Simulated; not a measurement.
## Run report: WHClOF₄, molecular dynamics (part 1 of 3)

WHClOF₄, computed with RHF/def2-SVP.

It belongs to a series of runs on one base structure; here: dynamics from the start. Figures and captions count atoms from 1; the log counts them from 0 in places.

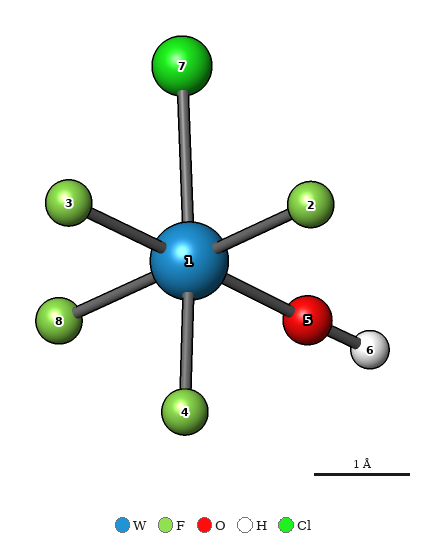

The input geometry (ball-and-stick view, seen at a tilt; atoms are numbered from 1 in the order of the input). Sticks mark near contacts.

Input file:
```yaml
crystal:
  periodic: [false, false, false]
  atoms:
    - { symbol: W, position_ang: [0.000194, -0.039297, 0.08036] }
    - { symbol: F, position_ang: [0.295401, -0.000567, 1.892149] }
    - { symbol: F, position_ang: [1.823671, -0.0085, -0.146106] }
    - { symbol: F, position_ang: [0.070593, 1.801217, 0.079678] }
    - { symbol: O, position_ang: [-1.7834, -0.039069, 0.304086] }
    - { symbol: H, position_ang: [-2.721044, -0.05854, 0.426043] }
    - { symbol: Cl, position_ang: [0.106207, -2.33846, 0.055361] }
    - { symbol: F, position_ang: [-0.158723, 0.016916, -1.747871] }
basis:
  gaussian: { orbitals: def2-SVP }
hamiltonian:
  xc: hf
md:
  timestep: 0.5
  n_steps: 166
  ensemble: nvt_nose_hoover
  temperature: 400.0
  initial_velocities: maxwell_boltzmann
  seed: 680518
  nose_hoover: { tau: 300.0, chain_length: 1 }
  temperature_schedule:
    - { n_steps: 41, end_temperature: 400.0 }
    - { n_steps: 125, end_temperature: 10.0 }
```

Launched with:
```bash
dft run input.yaml --threads 4 --pin off --max-ram 5120MiB --backend cpu --events-out ev --progress --plain --runs-dir out
```

Output:
```
Engine: dft, x86_64-unknown-linux-gnu
Functional definition: HF
  exchange = exact_x
  correlation = 0
1272 factors; integrals over basis functions are off by at most 3.2e-4 eV
mean field evaluation 1: about -27166.4563 eV, gradient 7.6e1 eV
mean field evaluation 2: about -27166.6978 eV, gradient 7.6e1 eV
mean field evaluation 4: about -27176.9669 eV, gradient 4.7e0 eV
mean field evaluation 8: about -27177.0591 eV, gradient 7.8e-1 eV
mean field -27177.06075330 eV, -998.7385614105 hartree, gradient 8.5e-5 eV, S^2 0.000000; 0 other end points of the search recorded, 0 dependent functions left out
the calculation of the forces begins
reference -27177.06075330 eV, -998.7385614105 hartree; 38, 38 occupied and 87, 87 virtual orbitals, 1272 factors
md step     0: t =     0.00 fs  T =   400.0 K (target 400.0 K)  F+E_penalty+E_count = -27177.06075330 eV  E_kin = 0.310224 eV  conserved = -27176.75052931 eV  (44 SCF iters)
these checks for a lower state are left out or cut short: starts, cluster_reference, orbital_swaps, neighbouring_geometries, increment
1272 factors; integrals over basis functions are off by at most 3.2e-4 eV
mean field evaluation 16: about -27176.6004 eV, gradient 1.4e-2 eV
mean field -27177.05911491 eV, -998.7385012008 hartree, gradient 2.4e-5 eV, S^2 0.000000; 0 other end points of the search recorded, 0 dependent functions left out
the calculation of the forces begins
reference -27177.05911491 eV, -998.7385012008 hartree; 38, 38 occupied and 87, 87 virtual orbitals, 1272 factors
md step     1: t =     0.50 fs  T =   397.9 K (target 400.0 K)  F+E_penalty+E_count = -27177.05911491 eV  E_kin = 0.308602 eV  conserved = -27176.75051313 eV  (43 SCF iters)
[... from here on the SCF iterations and repeated set-up lines of each step are left out, up to the last step ...]
md step     2: t =     1.00 fs  T =   392.3 K (target 400.0 K)  F+E_penalty+E_count = -27177.05468185 eV  E_kin = 0.304249 eV  conserved = -27176.75043277 eV  (43 SCF iters)
md step     3: t =     1.50 fs  T =   384.8 K (target 400.0 K)  F+E_penalty+E_count = -27177.04877296 eV  E_kin = 0.298437 eV  conserved = -27176.75033590 eV  (43 SCF iters)
md step     4: t =     2.00 fs  T =   377.4 K (target 400.0 K)  F+E_penalty+E_count = -27177.04295292 eV  E_kin = 0.292681 eV  conserved = -27176.75027194 eV  (43 SCF iters)
md step     5: t =     2.50 fs  T =   371.3 K (target 400.0 K)  F+E_penalty+E_count = -27177.03824931 eV  E_kin = 0.287979 eV  conserved = -27176.75027046 eV  (43 SCF iters)
md step     6: t =     3.00 fs  T =   366.6 K (target 400.0 K)  F+E_penalty+E_count = -27177.03468180 eV  E_kin = 0.284352 eV  conserved = -27176.75033030 eV  (43 SCF iters)
md step     7: t =     3.50 fs  T =   362.1 K (target 400.0 K)  F+E_penalty+E_count = -27177.03128201 eV  E_kin = 0.280863 eV  conserved = -27176.75042009 eV  (43 SCF iters)
md step     8: t =     4.00 fs  T =   356.0 K (target 400.0 K)  F+E_penalty+E_count = -27177.02659540 eV  E_kin = 0.276107 eV  conserved = -27176.75048964 eV  (43 SCF iters)
md step     9: t =     4.50 fs  T =   346.8 K (target 400.0 K)  F+E_penalty+E_count = -27177.01947373 eV  E_kin = 0.268983 eV  conserved = -27176.75049305 eV  (43 SCF iters)
md step    10: t =     5.00 fs  T =   334.4 K (target 400.0 K)  F+E_penalty+E_count = -27177.00978679 eV  E_kin = 0.259372 eV  conserved = -27176.75041790 eV  (43 SCF iters)
md step    11: t =     5.50 fs  T =   320.2 K (target 400.0 K)  F+E_penalty+E_count = -27176.99860868 eV  E_kin = 0.248311 eV  conserved = -27176.75030186 eV  (44 SCF iters)
md step    12: t =     6.00 fs  T =   306.1 K (target 400.0 K)  F+E_penalty+E_count = -27176.98764459 eV  E_kin = 0.237435 eV  conserved = -27176.75021542 eV  (43 SCF iters)
md step    13: t =     6.50 fs  T =   293.9 K (target 400.0 K)  F+E_penalty+E_count = -27176.97817452 eV  E_kin = 0.227969 eV  conserved = -27176.75021285 eV  (43 SCF iters)
md step    14: t =     7.00 fs  T =   283.6 K (target 400.0 K)  F+E_penalty+E_count = -27176.97024525 eV  E_kin = 0.219965 eV  conserved = -27176.75028950 eV  (43 SCF iters)
md step    15: t =     7.50 fs  T =   273.8 K (target 400.0 K)  F+E_penalty+E_count = -27176.96273422 eV  E_kin = 0.212359 eV  conserved = -27176.75038607 eV  (43 SCF iters)
md step    16: t =     8.00 fs  T =   262.8 K (target 400.0 K)  F+E_penalty+E_count = -27176.95422509 eV  E_kin = 0.203803 eV  conserved = -27176.75043562 eV  (43 SCF iters)
md step    17: t =     8.50 fs  T =   249.7 K (target 400.0 K)  F+E_penalty+E_count = -27176.94401128 eV  E_kin = 0.193619 eV  conserved = -27176.75040882 eV  (43 SCF iters)
md step    18: t =     9.00 fs  T =   235.0 K (target 400.0 K)  F+E_penalty+E_count = -27176.93254772 eV  E_kin = 0.182242 eV  conserved = -27176.75032494 eV  (43 SCF iters)
md step    19: t =     9.50 fs  T =   220.4 K (target 400.0 K)  F+E_penalty+E_count = -27176.92116636 eV  E_kin = 0.170957 eV  conserved = -27176.75023155 eV  (43 SCF iters)
md step    20: t =    10.00 fs  T =   207.8 K (target 400.0 K)  F+E_penalty+E_count = -27176.91134321 eV  E_kin = 0.161193 eV  conserved = -27176.75017594 eV  (70 SCF iters)
md step    21: t =    10.50 fs  T =   198.3 K (target 400.0 K)  F+E_penalty+E_count = -27176.90395658 eV  E_kin = 0.153802 eV  conserved = -27176.75018416 eV  (43 SCF iters)
md step    22: t =    11.00 fs  T =   191.7 K (target 400.0 K)  F+E_penalty+E_count = -27176.89887489 eV  E_kin = 0.148656 eV  conserved = -27176.75025181 eV  (43 SCF iters)
md step    23: t =    11.50 fs  T =   186.6 K (target 400.0 K)  F+E_penalty+E_count = -27176.89503045 eV  E_kin = 0.144723 eV  conserved = -27176.75034534 eV  (43 SCF iters)
md step    24: t =    12.00 fs  T =   181.3 K (target 400.0 K)  F+E_penalty+E_count = -27176.89095552 eV  E_kin = 0.140583 eV  conserved = -27176.75041430 eV  (43 SCF iters)
md step    25: t =    12.50 fs  T =   174.3 K (target 400.0 K)  F+E_penalty+E_count = -27176.88557486 eV  E_kin = 0.135206 eV  conserved = -27176.75041522 eV  (43 SCF iters)
md step    26: t =    13.00 fs  T =   165.8 K (target 400.0 K)  F+E_penalty+E_count = -27176.87887243 eV  E_kin = 0.128584 eV  conserved = -27176.75033986 eV  (43 SCF iters)
md step    27: t =    13.50 fs  T =   157.1 K (target 400.0 K)  F+E_penalty+E_count = -27176.87199829 eV  E_kin = 0.121825 eV  conserved = -27176.75023020 eV  (43 SCF iters)
md step    28: t =    14.00 fs  T =   150.2 K (target 400.0 K)  F+E_penalty+E_count = -27176.86661696 eV  E_kin = 0.116522 eV  conserved = -27176.75015752 eV  (43 SCF iters)
md step    29: t =    14.50 fs  T =   146.6 K (target 400.0 K)  F+E_penalty+E_count = -27176.86382775 eV  E_kin = 0.113723 eV  conserved = -27176.75017220 eV  (43 SCF iters)
md step    30: t =    15.00 fs  T =   146.0 K (target 400.0 K)  F+E_penalty+E_count = -27176.86340875 eV  E_kin = 0.113219 eV  conserved = -27176.75026374 eV  (43 SCF iters)
md step    31: t =    15.50 fs  T =   146.6 K (target 400.0 K)  F+E_penalty+E_count = -27176.86396996 eV  E_kin = 0.113680 eV  conserved = -27176.75036967 eV  (43 SCF iters)
md step    32: t =    16.00 fs  T =   146.4 K (target 400.0 K)  F+E_penalty+E_count = -27176.86388838 eV  E_kin = 0.113551 eV  conserved = -27176.75042390 eV  (43 SCF iters)
md step    33: t =    16.50 fs  T =   144.4 K (target 400.0 K)  F+E_penalty+E_count = -27176.86231190 eV  E_kin = 0.112005 eV  conserved = -27176.75040074 eV  (43 SCF iters)
md step    34: t =    17.00 fs  T =   141.0 K (target 400.0 K)  F+E_penalty+E_count = -27176.85957153 eV  E_kin = 0.109350 eV  conserved = -27176.75032244 eV  (43 SCF iters)
md step    35: t =    17.50 fs  T =   137.6 K (target 400.0 K)  F+E_penalty+E_count = -27176.85686012 eV  E_kin = 0.106731 eV  conserved = -27176.75023749 eV  (43 SCF iters)
md step    36: t =    18.00 fs  T =   135.9 K (target 400.0 K)  F+E_penalty+E_count = -27176.85548799 eV  E_kin = 0.105412 eV  conserved = -27176.75019230 eV  (43 SCF iters)
md step    37: t =    18.50 fs  T =   136.8 K (target 400.0 K)  F+E_penalty+E_count = -27176.85615561 eV  E_kin = 0.106069 eV  conserved = -27176.75021108 eV  (43 SCF iters)
md step    38: t =    19.00 fs  T =   139.8 K (target 400.0 K)  F+E_penalty+E_count = -27176.85857083 eV  E_kin = 0.108416 eV  conserved = -27176.75028701 eV  (43 SCF iters)
md step    39: t =    19.50 fs  T =   143.5 K (target 400.0 K)  F+E_penalty+E_count = -27176.86155682 eV  E_kin = 0.111314 eV  conserved = -27176.75038476 eV  (43 SCF iters)
md step    40: t =    20.00 fs  T =   146.1 K (target 400.0 K)  F+E_penalty+E_count = -27176.86361247 eV  E_kin = 0.113311 eV  conserved = -27176.75045313 eV  (43 SCF iters)
md step    41: t =    20.50 fs  T =   146.2 K (target 400.0 K)  F+E_penalty+E_count = -27176.86370685 eV  E_kin = 0.113418 eV  conserved = -27176.75045096 eV  (43 SCF iters)
md step    42: t =    21.00 fs  T =   144.0 K (target 398.4 K)  F+E_penalty+E_count = -27176.86190796 eV  E_kin = 0.111706 eV  conserved = -27176.75037408 eV  (43 SCF iters)
md step    43: t =    21.50 fs  T =   141.0 K (target 395.3 K)  F+E_penalty+E_count = -27176.85941987 eV  E_kin = 0.109335 eV  conserved = -27176.75026853 eV  (43 SCF iters)
md step    44: t =    22.00 fs  T =   139.1 K (target 392.2 K)  F+E_penalty+E_count = -27176.85786452 eV  E_kin = 0.107853 eV  conserved = -27176.75020617 eV  (43 SCF iters)
md step    45: t =    22.50 fs  T =   139.5 K (target 389.1 K)  F+E_penalty+E_count = -27176.85819309 eV  E_kin = 0.108166 eV  conserved = -27176.75023276 eV  (43 SCF iters)
md step    46: t =    23.00 fs  T =   141.7 K (target 386.0 K)  F+E_penalty+E_count = -27176.86000167 eV  E_kin = 0.109888 eV  conserved = -27176.75033103 eV  (43 SCF iters)
md step    47: t =    23.50 fs  T =   143.9 K (target 382.8 K)  F+E_penalty+E_count = -27176.86179127 eV  E_kin = 0.111587 eV  conserved = -27176.75043438 eV  (43 SCF iters)
md step    48: t =    24.00 fs  T =   144.1 K (target 379.7 K)  F+E_penalty+E_count = -27176.86196875 eV  E_kin = 0.111733 eV  conserved = -27176.75047840 eV  (43 SCF iters)
md step    49: t =    24.50 fs  T =   141.4 K (target 376.6 K)  F+E_penalty+E_count = -27176.85983421 eV  E_kin = 0.109648 eV  conserved = -27176.75044248 eV  (43 SCF iters)
md step    50: t =    25.00 fs  T =   136.5 K (target 373.5 K)  F+E_penalty+E_count = -27176.85592141 eV  E_kin = 0.105838 eV  conserved = -27176.75035288 eV  (43 SCF iters)
md step    51: t =    25.50 fs  T =   131.0 K (target 370.4 K)  F+E_penalty+E_count = -27176.85160521 eV  E_kin = 0.101627 eV  conserved = -27176.75026067 eV  (43 SCF iters)
md step    52: t =    26.00 fs  T =   126.9 K (target 367.2 K)  F+E_penalty+E_count = -27176.84831677 eV  E_kin = 0.098400 eV  conserved = -27176.75021198 eV  (43 SCF iters)
md step    53: t =    26.50 fs  T =   124.9 K (target 364.1 K)  F+E_penalty+E_count = -27176.84681785 eV  E_kin = 0.096897 eV  conserved = -27176.75022870 eV  (70 SCF iters)
md step    54: t =    27.00 fs  T =   124.9 K (target 361.0 K)  F+E_penalty+E_count = -27176.84685144 eV  E_kin = 0.096872 eV  conserved = -27176.75030099 eV  (43 SCF iters)
md step    55: t =    27.50 fs  T =   125.4 K (target 357.9 K)  F+E_penalty+E_count = -27176.84729784 eV  E_kin = 0.097243 eV  conserved = -27176.75039046 eV  (43 SCF iters)
md step    56: t =    28.00 fs  T =   124.7 K (target 354.8 K)  F+E_penalty+E_count = -27176.84678086 eV  E_kin = 0.096685 eV  conserved = -27176.75044508 eV  (43 SCF iters)
md step    57: t =    28.50 fs  T =   121.7 K (target 351.6 K)  F+E_penalty+E_count = -27176.84447613 eV  E_kin = 0.094414 eV  conserved = -27176.75042556 eV  (43 SCF iters)
md step    58: t =    29.00 fs  T =   117.0 K (target 348.5 K)  F+E_penalty+E_count = -27176.84070318 eV  E_kin = 0.090746 eV  conserved = -27176.75033410 eV  (43 SCF iters)
md step    59: t =    29.50 fs  T =   112.2 K (target 345.4 K)  F+E_penalty+E_count = -27176.83687258 eV  E_kin = 0.087041 eV  conserved = -27176.75022252 eV  (43 SCF iters)
md step    60: t =    30.00 fs  T =   109.5 K (target 342.3 K)  F+E_penalty+E_count = -27176.83468366 eV  E_kin = 0.084924 eV  conserved = -27176.75016387 eV  (44 SCF iters)
md step    61: t =    30.50 fs  T =   109.9 K (target 339.2 K)  F+E_penalty+E_count = -27176.83502819 eV  E_kin = 0.085249 eV  conserved = -27176.75019736 eV  (43 SCF iters)
md step    62: t =    31.00 fs  T =   112.9 K (target 336.0 K)  F+E_penalty+E_count = -27176.83740388 eV  E_kin = 0.087540 eV  conserved = -27176.75029705 eV  (44 SCF iters)
md step    63: t =    31.50 fs  T =   116.5 K (target 332.9 K)  F+E_penalty+E_count = -27176.84030322 eV  E_kin = 0.090359 eV  conserved = -27176.75039267 eV  (44 SCF iters)
md step    64: t =    32.00 fs  T =   119.0 K (target 329.8 K)  F+E_penalty+E_count = -27176.84226879 eV  E_kin = 0.092309 eV  conserved = -27176.75042352 eV  (44 SCF iters)
md step    65: t =    32.50 fs  T =   119.8 K (target 326.7 K)  F+E_penalty+E_count = -27176.84282222 eV  E_kin = 0.092926 eV  conserved = -27176.75037621 eV  (43 SCF iters)
md step    66: t =    33.00 fs  T =   119.8 K (target 323.6 K)  F+E_penalty+E_count = -27176.84268725 eV  E_kin = 0.092901 eV  conserved = -27176.75028357 eV  (43 SCF iters)
md step    67: t =    33.50 fs  T =   120.7 K (target 320.4 K)  F+E_penalty+E_count = -27176.84329785 eV  E_kin = 0.093614 eV  conserved = -27176.75019851 eV  (43 SCF iters)
md step    68: t =    34.00 fs  T =   124.2 K (target 317.3 K)  F+E_penalty+E_count = -27176.84598093 eV  E_kin = 0.096348 eV  conserved = -27176.75016484 eV  (43 SCF iters)
md step    69: t =    34.50 fs  T =   131.0 K (target 314.2 K)  F+E_penalty+E_count = -27176.85126341 eV  E_kin = 0.101615 eV  conserved = -27176.75019973 eV  (44 SCF iters)
md step    70: t =    35.00 fs  T =   140.4 K (target 311.1 K)  F+E_penalty+E_count = -27176.85859830 eV  E_kin = 0.108882 eV  conserved = -27176.75028761 eV  (43 SCF iters)
md step    71: t =    35.50 fs  T =   150.6 K (target 308.0 K)  F+E_penalty+E_count = -27176.86661188 eV  E_kin = 0.116820 eV  conserved = -27176.75038564 eV  (43 SCF iters)
md step    72: t =    36.00 fs  T =   159.8 K (target 304.8 K)  F+E_penalty+E_count = -27176.87378227 eV  E_kin = 0.123959 eV  conserved = -27176.75044058 eV  (43 SCF iters)
md step    73: t =    36.50 fs  T =   167.0 K (target 301.7 K)  F+E_penalty+E_count = -27176.87926490 eV  E_kin = 0.129491 eV  conserved = -27176.75041733 eV  (43 SCF iters)
md step    74: t =    37.00 fs  T =   172.5 K (target 298.6 K)  F+E_penalty+E_count = -27176.88341884 eV  E_kin = 0.133763 eV  conserved = -27176.75032643 eV  (44 SCF iters)
md step    75: t =    37.50 fs  T =   178.1 K (target 295.5 K)  F+E_penalty+E_count = -27176.88762667 eV  E_kin = 0.138098 eV  conserved = -27176.75022706 eV  (43 SCF iters)
md step    76: t =    38.00 fs  T =   185.6 K (target 292.4 K)  F+E_penalty+E_count = -27176.89338695 eV  E_kin = 0.143924 eV  conserved = -27176.75019121 eV  (43 SCF iters)
```

The run behind this (8 atoms in its input) took 1.9 min (wall time) on 4 threads of AMD EPYC 9R45 (Zen 5), with a peak memory of 0.32 GiB. The host was shared with other jobs. The program was a development build.
